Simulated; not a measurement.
Run report: Sb2Au, geometry relaxation (part 1 of 2)

The run: geometry relaxation of Sb2Au (P4/nmm, 6 atoms in the cell). Method and program: DFT PBE, scalar-relativistic, plane waves, PAW, no spin polarisation.

The structure was made by swapping elements on the sites of another compound; it need not be a known phase. It belongs to a series of runs on one base structure; here: Cu2Sb type (P4/nmm, No. 129). Figures and captions count atoms from 1; the log counts them from 0 in places.

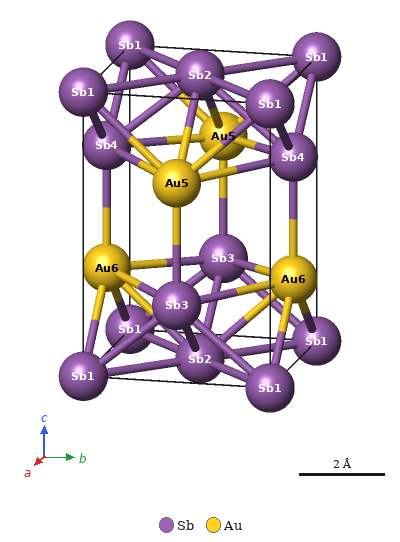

The structure as given in the input (ball-and-stick view of the cell of the calculation, seen slightly off an axis; atoms are numbered from 1 in the order of the input).

Input file:
```yaml
crystal:
  lattice:
    - [4.5319847529, 0.0, 0.0]
    - [0.0, 4.5319847529, 0.0]
    - [0.0, 0.0, 6.9149096017]
  atoms:
    - { symbol: Sb, position: [0.0, 0.0, 0.0] }
    - { symbol: Sb, position: [0.5, 0.5, 0.0] }
    - { symbol: Sb, position: [0.0, 0.5, 0.27] }
    - { symbol: Sb, position: [0.5, 0.0, 0.73] }
    - { symbol: Au, position: [0.0, 0.5, 0.7] }
    - { symbol: Au, position: [0.5, 0.0, 0.3] }
basis:
  ecutwfc: 420
kpoints:
  mp_grid: { grid: [4, 4, 4] }
hamiltonian:
  xc: pbe
scf:
  occupations: { method: gaussian, width: 0.1 }
  lower_state_search: "off"
output:
  forces: true
  stress: true
  eigenvalues: true
relax:
  adjacent_minimum: "off"
  f_tol: 0.04
  max_steps: 70
  cell: { stress_tol: 0.4 }
```

Run as:
```bash
dft run input.yaml --threads 1 --pin off --max-ram 2560MiB --backend cpu --events-out ev --progress --plain --runs-dir out
```

Log:
```
Engine: dft, x86_64-unknown-linux-gnu
Pseudopotentials: kind: paw
Pseudopotential: Sb, paw, valence charge 15, recommended cutoff 420 eV (normal), Sb.paw
Pseudopotential: Au, paw, valence charge 19, recommended cutoff 420 eV (normal), Au.paw
Functional definition: PBE
  parameter kappa = 0.804
  parameter beta = 0.06672455060314922
  exchange = pbe_x(kappa = kappa, mu = beta*pi^2/3)
  correlation = pbe_c(beta = beta)
Crystal: 6 atoms, lattice volume = 142.025 Å³
Basis set: ecut = 420 eV, 2815 PW (Γ), exchange–correlation on 64×64×96 points (8 copies of the dense FFT grid, shifted against one another)
Bands: 59, of which v1, the nominal top of the filled ones, is band 49 counted from 1 (48 counted from 0)
Symmetry: 16 space group operations
Space group: P4/nmm (ITA 129), of the structure as read, at distance tolerance 5.2e-5 Å
k-points: 18 of 64
Non-local potential: Sb, projectors of the file, l = 0: 2, l = 1: 2, l = 2: 2, l = 3: 2
Non-local potential: Au, projectors of the file, l = 0: 3, l = 1: 2, l = 2: 2, l = 3: 1
PAW form: soft (Blöchl's): semilocal exchange-correlation on the pseudo side does not see the compensation charge
PAW one-centre angular grid: Sb, 590 points (default); XC on 64 Gauss nodes
PAW one-centre angular grid: Au, 590 points (default); XC on 64 Gauss nodes
Initial density: superposition of atomic densities (neutral atoms: chi_scale 0, normalization atom), corrected by the library's trained network
Initial wavefunctions: pseudopotential atomic-orbital guess
Functional: x = pbe(κ = 0.804, μ = 0.2195149727645171), c = pbe(β = 0.06672455060314922)
SCF iter   1: F=—  HF=-52233.904564 eV  |F-HF|=—  |Δ(HF+E_count)|=         —  Δρ=2.45e-3  dr2=1.03e-2  ethr=1.77e-3  ⟨swp⟩=7.5  Hψ=4234  notcnv=0  defer=12
preconditioner: auto → LDOS  [insulator: Δε(μ)=0.120 eV  Ē_g=8.269 eV  σ=0.100 eV  W_gap=0.60  n_scr=36 (ndim 8)  ℏωp=20.2 eV  f_vac=0.022  D(μ)=3.58/eV (n_scr^D=20)  ε∞_Penn≈7.0  β→1.0]
SCF iter   2: F=—  HF=-52233.906001 eV  |F-HF|=—  |Δ(HF+E_count)|=   1.44e-3  Δρ=1.35e-3  dr2=2.55e-3  ethr=1.05e-5  ⟨swp⟩=2.0  Hψ=1787  notcnv=0  defer=15
SCF iter   3: F=—  HF=-52233.905390 eV  |F-HF|=—  |Δ(HF+E_count)|=   6.12e-4  Δρ=5.44e-4  dr2=5.83e-4  ethr=2.61e-6  ⟨swp⟩=2.0  Hψ=1849  notcnv=0  defer=15
SCF iter   4: F=—  HF=-52233.905274 eV  |F-HF|=—  |Δ(HF+E_count)|=   1.15e-4  Δρ=1.43e-4  dr2=4.63e-5  ethr=5.95e-7  ⟨swp⟩=2.0  Hψ=1266  notcnv=0  defer=15
SCF iter   5: F=—  HF=-52233.905263 eV  |F-HF|=—  |Δ(HF+E_count)|=   1.12e-5  Δρ=4.50e-5  dr2=4.97e-6  ethr=4.73e-8  ⟨swp⟩=2.0  Hψ=1483  notcnv=0  defer=15
SCF iter   6: F=—  HF=-52233.905262 eV  |F-HF|=—  |Δ(HF+E_count)|=   9.73e-7  Δρ=9.14e-6  dr2=1.02e-7  ethr=5.08e-9  ⟨swp⟩=2.0  Hψ=1273  notcnv=0  defer=15
SCF iter   7: F=-52233.905262 eV  HF=-52233.905262 eV  |F-HF|=2.59e-9  |Δ(HF+E_count)|=   1.53e-9  Δρ=2.29e-6  dr2=8.62e-9  ethr=1.02e-10  ⟨swp⟩=10.2  Hψ=4441  notcnv=0
SCF 1 converged in 7 iterations: F = -52233.905262 eV  dr2 = 8.62e-9
  greatest PAW one-centre occupation: 1.000 electrons in one spin orbital (limit 2), on the Au atom at site 5 (counted from 0), in its partial waves of l = 0
relax step   1: F+E_penalty+E_count = -52233.90526189 eV  Δ(F+E_penalty+E_count) = +0.000e0 eV  max|allowed force component| = 2.637e0 eV/Å  Δτ_max = 0.0000 Å  P = +11.306 GPa  Ω = 142.025 Å³  (7 SCF iters, dr2 threshold 1.00e-7 eV, accepted)
Crystal: 6 atoms, lattice volume = 153.767 Å³
Basis set: ecut = 420 eV, 2991 PW (Γ), exchange–correlation on 64×64×96 points (8 copies of the dense FFT grid, shifted against one another)
Initial density: handed on by an earlier stage of this run
Initial wavefunctions: those handed on with the density
iter 1 solved again at ethr=5.03e-4 eV; its pass at ethr=3.10e-3 eV (dr2=4.93e-1 eV) is discarded
SCF iter   1: F=—  HF=-52235.174779 eV  |F-HF|=—  |Δ(HF+E_count)|=         —  Δρ=9.63e-3  dr2=4.93e-1  ethr=5.03e-4  ⟨swp⟩=1.2  Hψ=5159  notcnv=0
preconditioner: auto → LDOS  [insulator: Δε(μ)=0.146 eV  Ē_g=7.893 eV  σ=0.100 eV  W_gap=0.63  n_scr=36 (ndim 8)  ℏωp=19.4 eV  f_vac=0.016  D(μ)=3.59/eV (n_scr^D=20)  ε∞_Penn≈7.0  β→1.0]
SCF iter   2: F=—  HF=-52235.120663 eV  |F-HF|=—  |Δ(HF+E_count)|=   5.41e-2  Δρ=7.47e-3  dr2=1.48e-1  ethr=5.03e-4  ⟨swp⟩=3.1  Hψ=1869  notcnv=0
SCF iter   3: F=—  HF=-52235.092103 eV  |F-HF|=—  |Δ(HF+E_count)|=   2.86e-2  Δρ=2.26e-3  dr2=1.97e-2  ethr=1.51e-4  ⟨swp⟩=2.1  Hψ=1910  notcnv=0  defer=58
SCF iter   4: F=—  HF=-52235.088309 eV  |F-HF|=—  |Δ(HF+E_count)|=   3.79e-3  Δρ=4.55e-4  dr2=9.06e-4  ethr=2.01e-5  ⟨swp⟩=2.1  Hψ=1372  notcnv=0  defer=58
SCF iter   5: F=—  HF=-52235.088171 eV  |F-HF|=—  |Δ(HF+E_count)|=   1.38e-4  Δρ=9.58e-5  dr2=1.75e-5  ethr=9.25e-7  ⟨swp⟩=2.1  Hψ=1304  notcnv=0  defer=58
SCF iter   6: F=—  HF=-52235.088163 eV  |F-HF|=—  |Δ(HF+E_count)|=   7.46e-6  Δρ=2.89e-5  dr2=1.16e-6  ethr=1.78e-8  ⟨swp⟩=2.1  Hψ=1856  notcnv=0  defer=58
SCF iter   7: F=-52235.088163 eV  HF=-52235.088163 eV  |F-HF|=4.18e-9  |Δ(HF+E_count)|=   1.63e-7  Δρ=7.51e-6  dr2=6.19e-8  ethr=6.12e-10  ⟨swp⟩=10.7  Hψ=4534  notcnv=0
SCF 2 converged in 7 iterations: F = -52235.088163 eV  dr2 = 6.19e-8
[... from here on the iterations of each SCF are left out, up to the last one ...]
relax step   2: F+E_penalty+E_count = -52235.08816335 eV  Δ(F+E_penalty+E_count) = -1.183e0 eV  max|allowed force component| = 1.218e0 eV/Å  Δτ_max = 0.1977 Å  P = +1.347 GPa  Ω = 153.767 Å³  energy of the carried Pulay correction = -3.292e-3 eV  (7 SCF iters, dr2 threshold 6.00e-7 eV, accepted)
Crystal: 6 atoms, lattice volume = 153.600 Å³
Basis set: ecut = 420 eV, 3007 PW (Γ), exchange–correlation on 64×64×96 points (8 copies of the dense FFT grid, shifted against one another)
preconditioner: auto → Kerker (q_TF=auto, 2.531 Å⁻¹)  [metal: Δε(μ)=0.076 eV  Ē_g=7.835 eV  σ=0.100 eV  W_gap=0.37  n_scr=36 (ndim 8)  ℏωp=19.4 eV  f_vac=0.007  D(μ)=4.37/eV (n_scr^D=36)]
SCF 3 converged in 8 iterations: F = -52235.423881 eV  dr2 = 1.62e-7
relax step   3: F+E_penalty+E_count = -52235.42388098 eV  Δ(F+E_penalty+E_count) = -3.357e-1 eV  max|allowed force component| = 4.101e-1 eV/Å  Δτ_max = 0.1954 Å  P = +0.298 GPa  Ω = 153.600 Å³  energy of the carried Pulay correction = -3.248e-3 eV  (8 SCF iters, dr2 threshold 6.00e-7 eV, accepted)
Crystal: 6 atoms, lattice volume = 151.229 Å³
Basis set: ecut = 420 eV, 2961 PW (Γ), exchange–correlation on 64×64×96 points (8 copies of the dense FFT grid, shifted against one another)
preconditioner: auto → Kerker (q_TF=auto, 2.538 Å⁻¹)  [metal: Δε(μ)=0.040 eV  Ē_g=7.944 eV  σ=0.100 eV  W_gap=0.21  n_scr=36 (ndim 8)  ℏωp=19.6 eV  f_vac=0.002  D(μ)=3.70/eV (n_scr^D=20)]
SCF 4 converged in 8 iterations: F = -52235.629890 eV  dr2 = 2.39e-7
relax step   4: F+E_penalty+E_count = -52235.62988993 eV  Δ(F+E_penalty+E_count) = -2.060e-1 eV  max|allowed force component| = 2.962e-1 eV/Å  Δτ_max = 0.1939 Å  P = +0.481 GPa  Ω = 151.229 Å³  energy of the carried Pulay correction = -2.603e-3 eV  (8 SCF iters, dr2 threshold 6.00e-7 eV, accepted)
Crystal: 6 atoms, lattice volume = 150.938 Å³
preconditioner: auto → Resta (q_TF=auto, 2.539 Å⁻¹)  ε∞=7.0  [insulator: Δε(μ)=0.104 eV  Ē_g=7.976 eV  σ=0.100 eV  W_gap=0.52  n_scr=38 (ndim 8)  ℏωp=19.6 eV  f_vac=0.000  D(μ)=3.02/eV (n_scr^D=16)  ε∞_Penn≈7.0]
preconditioner: auto → Kerker (q_TF=auto, 2.539 Å⁻¹)  [metal: Δε(μ)=0.096 eV  Ē_g=7.988 eV  σ=0.100 eV  W_gap=0.49  n_scr=38 (ndim 8)  ℏωp=19.6 eV  f_vac=0.000  D(μ)=3.25/eV (n_scr^D=16)]
SCF 5 converged in 7 iterations: F = -52235.733613 eV  dr2 = 1.78e-7
relax step   5: F+E_penalty+E_count = -52235.73361280 eV  Δ(F+E_penalty+E_count) = -1.037e-1 eV  max|allowed force component| = 1.404e-1 eV/Å  Δτ_max = 0.0529 Å  P = -0.170 GPa  Ω = 150.938 Å³  energy of the carried Pulay correction = -2.523e-3 eV  (7 SCF iters, dr2 threshold 6.00e-7 eV, accepted)
Crystal: 6 atoms, lattice volume = 149.139 Å³
Basis set: ecut = 420 eV, 2915 PW (Γ), exchange–correlation on 64×64×96 points (8 copies of the dense FFT grid, shifted against one another)
preconditioner: auto → Resta (q_TF=auto, 2.544 Å⁻¹)  ε∞=7.0  [insulator: Δε(μ)=0.210 eV  Ē_g=8.026 eV  σ=0.100 eV  W_gap=0.69  n_scr=38 (ndim 8)  ℏωp=19.7 eV  f_vac=0.000  D(μ)=2.67/eV (n_scr^D=16)  ε∞_Penn≈7.0]
SCF 6 converged in 6 iterations: F = -52235.763675 eV  dr2 = 2.84e-7
relax step   6: F+E_penalty+E_count = -52235.76367478 eV  Δ(F+E_penalty+E_count) = -3.006e-2 eV  max|allowed force component| = 7.783e-2 eV/Å  Δτ_max = 0.0437 Å  P = +0.220 GPa  Ω = 149.139 Å³  energy of the carried Pulay correction = -2.027e-3 eV  (6 SCF iters, dr2 threshold 6.00e-7 eV, accepted)
Crystal: 6 atoms, lattice volume = 149.188 Å³
Basis set: ecut = 420 eV, 2883 PW (Γ), exchange–correlation on 64×64×96 points (8 copies of the dense FFT grid, shifted against one another)
preconditioner: auto → Resta (q_TF=auto, 2.544 Å⁻¹)  ε∞=7.0  [insulator: Δε(μ)=0.122 eV  Ē_g=8.028 eV  σ=0.100 eV  W_gap=0.54  n_scr=38 (ndim 8)  ℏωp=19.7 eV  f_vac=0.000  D(μ)=3.74/eV (n_scr^D=20)  ε∞_Penn≈7.0]
preconditioner: auto → Kerker (q_TF=auto, 2.544 Å⁻¹)  [metal: Δε(μ)=0.068 eV  Ē_g=8.045 eV  σ=0.100 eV  W_gap=0.33  n_scr=38 (ndim 8)  ℏωp=19.7 eV  f_vac=0.000  D(μ)=4.63/eV (n_scr^D=38)]
SCF 7 converged in 7 iterations: F = -52235.772286 eV  dr2 = 1.44e-7
relax step   7: F+E_penalty+E_count = -52235.77228642 eV  Δ(F+E_penalty+E_count) = -8.612e-3 eV  max|allowed force component| = 2.163e-2 eV/Å  Δτ_max = 0.0734 Å  P = +0.033 GPa  Ω = 149.188 Å³  energy of the carried Pulay correction = -2.040e-3 eV  (7 SCF iters, dr2 threshold 5.89e-7 eV, accepted)
Basis set: ecut = 420 eV, 2883 PW (Γ), exchange–correlation on 60×60×108 points (8 copies of the dense FFT grid, shifted against one another)
Initial wavefunctions: pseudopotential atomic-orbital guess (no wavefunctions were taken with the density)
preconditioner: auto → Kerker (q_TF=auto, 2.544 Å⁻¹)  [metal: Δε(μ)=0.070 eV  Ē_g=8.048 eV  σ=0.100 eV  W_gap=0.34  n_scr=38 (ndim 8)  ℏωp=19.7 eV  f_vac=0.001  D(μ)=4.60/eV (n_scr^D=36)]
SCF 8 converged in 6 iterations: F = -52235.787087 eV  dr2 = 1.35e-9
relax step   8: F+E_penalty+E_count = -52235.78708671 eV  Δ(F+E_penalty+E_count) = -1.480e-2 eV  max|allowed force component| = 2.116e-2 eV/Å  Δτ_max = 0.0000 Å  P = +0.251 GPa  Ω = 149.188 Å³  stress off target by 7.58e-1 GPa  SCF on the basis re-selected at this cell (its energy is not comparable with the rows above)  (6 SCF iters)
basis re-selected at this cell: Δ(F+E_penalty+E_count) = -1.480e-2 eV, ΔP = +0.217 GPa vs the last step (what re-selecting the basis moved, of the pressure what is left beyond the Pulay correction that the steps carried, after the strain that the cell walked since its last selection, with what the two solves' SCF thresholds leave and, on support functions, any second-order correction that the steps lacked; it is no measure of the basis error at this ecutwfc). The dense FFT grid was sized anew with the basis: this SCF ran on 30×30×54 points, the steps before it on 32×32×48, so part of this shift can come from that change (see relax.cell in the input reference). This SCF's stress stands 7.58e-1 GPa from its target on what of the cell is left free (relax.cell.stress_tol is 4.00e-1 GPa) and its largest allowed force component is 2.12e-2 eV/Å (relax.f_tol is 4.00e-2 eV/Å): not within both, so this SCF does not close the relaxation
Crystal: 6 atoms, lattice volume = 149.864 Å³
Basis set: ecut = 420 eV, 2907 PW (Γ), exchange–correlation on 60×60×108 points (8 copies of the dense FFT grid, shifted against one another)
preconditioner: auto → Kerker (q_TF=auto, 2.542 Å⁻¹)  [metal: Δε(μ)=0.098 eV  Ē_g=8.016 eV  σ=0.100 eV  W_gap=0.48  n_scr=38 (ndim 8)  ℏωp=19.7 eV  f_vac=0.000  D(μ)=4.92/eV (n_scr^D=38)]
SCF 9 converged in 6 iterations: F = -52235.792747 eV  dr2 = 1.27e-7
relax step   9: F+E_penalty+E_count = -52235.79274663 eV  Δ(F+E_penalty+E_count) = -5.660e-3 eV  max|allowed force component| = 5.601e-2 eV/Å  Δτ_max = 0.0114 Å  P = -0.122 GPa  Ω = 149.864 Å³  energy of the carried Pulay correction = -2.183e-4 eV  (6 SCF iters, dr2 threshold 6.00e-7 eV, accepted)
Crystal: 6 atoms, lattice volume = 148.139 Å³
Basis set: ecut = 420 eV, 2847 PW (Γ), exchange–correlation on 60×60×108 points (8 copies of the dense FFT grid, shifted against one another)
preconditioner: auto → Resta (q_TF=auto, 2.547 Å⁻¹)  ε∞=6.9  [insulator: Δε(μ)=0.213 eV  Ē_g=8.144 eV  σ=0.100 eV  W_gap=0.68  n_scr=38 (ndim 8)  ℏωp=19.8 eV  f_vac=0.000  D(μ)=3.35/eV (n_scr^D=16)  ε∞_Penn≈6.9]
SCF 10 converged in 7 iterations: F = -52235.760321 eV  dr2 = 4.66e-8
relax step  10: F+E_penalty+E_count = -52235.76032119 eV  Δ(F+E_penalty+E_count) = +3.243e-2 eV  max|allowed force component| = 3.572e-1 eV/Å  Δτ_max = 0.0869 Å  P = +1.581 GPa  Ω = 148.139 Å³  energy of the carried Pulay correction = +1.168e-4 eV  (7 SCF iters, dr2 threshold 1.96e-7 eV, rejected (line search))
Crystal: 6 atoms, lattice volume = 150.032 Å³
preconditioner: auto → Kerker (q_TF=auto, 2.541 Å⁻¹)  [metal: Δε(μ)=0.054 eV  Ē_g=8.054 eV  σ=0.100 eV  W_gap=0.28  n_scr=38 (ndim 8)  ℏωp=19.6 eV  f_vac=0.000  D(μ)=4.21/eV (n_scr^D=36)]
the search or the solves at the SCF's close seem to have found levels that the self-consistency loop had missed (the run counts 1). By its estimate they hold under 1e-12 electrons; where the run keeps them, the occupations were computed again with them
SCF 11 converged in 9 iterations: F = -52235.796026 eV  dr2 = 3.17e-9
relax step  11: F+E_penalty+E_count = -52235.79602564 eV  Δ(F+E_penalty+E_count) = -3.279e-3 eV  max|allowed force component| = 2.819e-2 eV/Å  Δτ_max = 0.0181 Å  P = -0.133 GPa  Ω = 150.032 Å³  energy of the carried Pulay correction = -2.901e-4 eV  (9 SCF iters, accepted)
Crystal: 6 atoms, lattice volume = 149.463 Å³
preconditioner: auto → Resta (q_TF=auto, 2.543 Å⁻¹)  ε∞=7.0  [insulator: Δε(μ)=0.104 eV  Ē_g=8.062 eV  σ=0.100 eV  W_gap=0.52  n_scr=38 (ndim 8)  ℏωp=19.7 eV  f_vac=0.000  D(μ)=4.39/eV (n_scr^D=38)  ε∞_Penn≈7.0]
preconditioner: auto → Kerker (q_TF=auto, 2.543 Å⁻¹)  [metal: Δε(μ)=0.097 eV  Ē_g=8.076 eV  σ=0.100 eV  W_gap=0.49  n_scr=38 (ndim 8)  ℏωp=19.7 eV  f_vac=0.000  D(μ)=3.97/eV (n_scr^D=28)]
SCF 12 converged in 9 iterations: F = -52235.794871 eV  dr2 = 4.65e-10
relax step  12: F+E_penalty+E_count = -52235.79487058 eV  Δ(F+E_penalty+E_count) = +1.155e-3 eV  max|allowed force component| = 1.541e-2 eV/Å  Δτ_max = 0.0489 Å  P = +0.402 GPa  Ω = 149.463 Å³  energy of the carried Pulay correction = -2.088e-4 eV  (9 SCF iters, rejected (line search))
Crystal: 6 atoms, lattice volume = 150.317 Å³
Basis set: ecut = 420 eV, 2947 PW (Γ), exchange–correlation on 60×60×108 points (8 copies of the dense FFT grid, shifted against one another)
preconditioner: auto → Kerker (q_TF=auto, 2.541 Å⁻¹)  [metal: Δε(μ)=0.020 eV  Ē_g=8.055 eV  σ=0.100 eV  W_gap=0.11  n_scr=38 (ndim 8)  ℏωp=19.6 eV  f_vac=0.000  D(μ)=3.89/eV (n_scr^D=28)]
SCF 13 converged in 9 iterations: F = -52235.797732 eV  dr2 = 7.07e-10
relax step  13: F+E_penalty+E_count = -52235.79773229 eV  Δ(F+E_penalty+E_count) = -1.707e-3 eV  max|allowed force component| = 1.065e-2 eV/Å  Δτ_max = 0.0213 Å  P = -0.152 GPa  Ω = 150.317 Å³  energy of the carried Pulay correction = -3.944e-4 eV  (9 SCF iters, accepted)
Basis set: ecut = 420 eV, 2947 PW (Γ), exchange–correlation on 60×60×120 points (8 copies of the dense FFT grid, shifted against one another)
iter 1 solved again at ethr=1.24e-7 eV; its pass at ethr=3.10e-3 eV (dr2=1.22e-4 eV) is discarded
SCF iter   1: F=—  HF=-52235.797855 eV  |F-HF|=—  |Δ(HF+E_count)|=         —  Δρ=1.54e-4  dr2=1.12e-6  ethr=1.24e-7  ⟨swp⟩=3.4  Hψ=6690  notcnv=0
preconditioner: auto → Kerker (q_TF=auto, 2.541 Å⁻¹)  [metal: Δε(μ)=0.028 eV  Ē_g=8.036 eV  σ=0.100 eV  W_gap=0.15  n_scr=38 (ndim 8)  ℏωp=19.6 eV  f_vac=0.000  D(μ)=4.42/eV (n_scr^D=38)]
SCF iter   2: F=—  HF=-52235.798025 eV  |F-HF|=—  |Δ(HF+E_count)|=   1.70e-4  Δρ=7.84e-5  dr2=2.85e-7  ethr=1.14e-9  ⟨swp⟩=2.0  Hψ=1435  notcnv=0
SCF iter   3: F=—  HF=-52235.798086 eV  |F-HF|=—  |Δ(HF+E_count)|=   6.17e-5  Δρ=3.04e-6  dr2=4.69e-9  ethr=2.91e-10  ⟨swp⟩=2.0  Hψ=1423  notcnv=0
SCF iter   4: F=-52235.798086 eV  HF=-52235.798086 eV  |F-HF|=7.28e-11  |Δ(HF+E_count)|=   4.07e-8  Δρ=7.22e-7  dr2=4.32e-10  ethr=3.92e-12  ⟨swp⟩=6.5  Hψ=3957  notcnv=0
SCF 14 converged in 4 iterations: F = -52235.798086 eV  dr2 = 4.32e-10
relax step  14: F+E_penalty+E_count = -52235.79808628 eV  Δ(F+E_penalty+E_count) = -3.540e-4 eV  max|allowed force component| = 1.042e-2 eV/Å  Δτ_max = 0.0000 Å  P = -0.156 GPa  Ω = 150.317 Å³  stress off target by 2.33e-1 GPa  SCF on the basis re-selected at this cell (its energy is not comparable with the rows above)  (4 SCF iters)
```

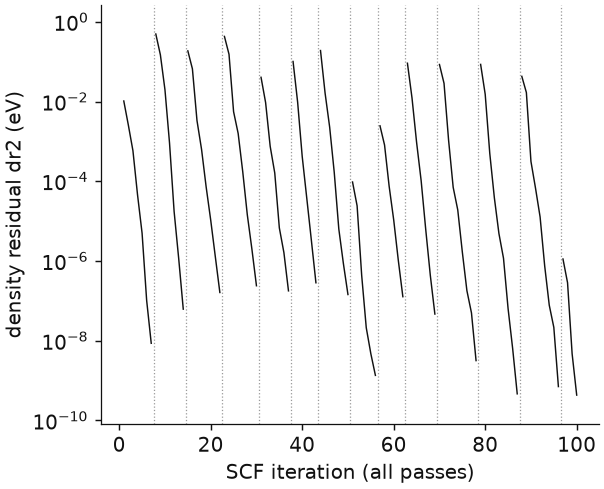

Convergence of the self-consistent field: density residual dr2 against the SCF iteration. The dotted lines part the SCF passes of the relaxation: geometry steps, rejected trials and re-solves on a re-selected basis. The 14 passes take 4 to 9 iterations each, 100 in all.

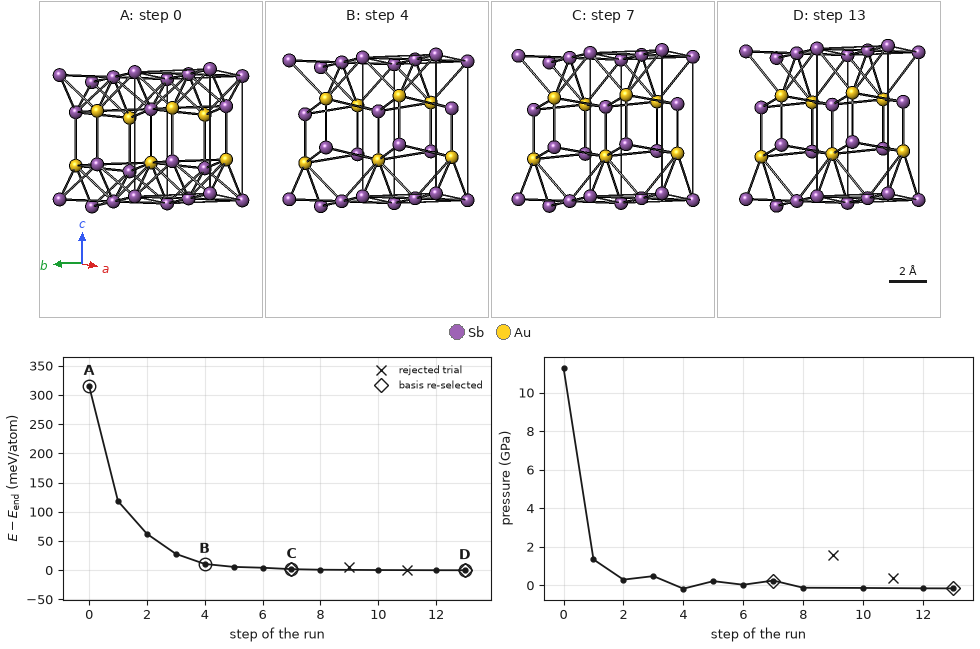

Frames of the relaxation (ball-and-stick view of the cell of the calculation, repeated 1 × 2 × 1, seen at an oblique angle) above the curves, on which the letters mark them (the first geometry is step 0 here and step 1 in the log).

Time and hardware: the PBE cell relaxation behind this (6 atoms in its input) took 3.5 min of wall time on one thread of Intel Xeon Platinum 8259CL (Skylake/Cascade Lake), with a peak memory of 0.54 GiB. The host was shared with other jobs. The program was a development build.
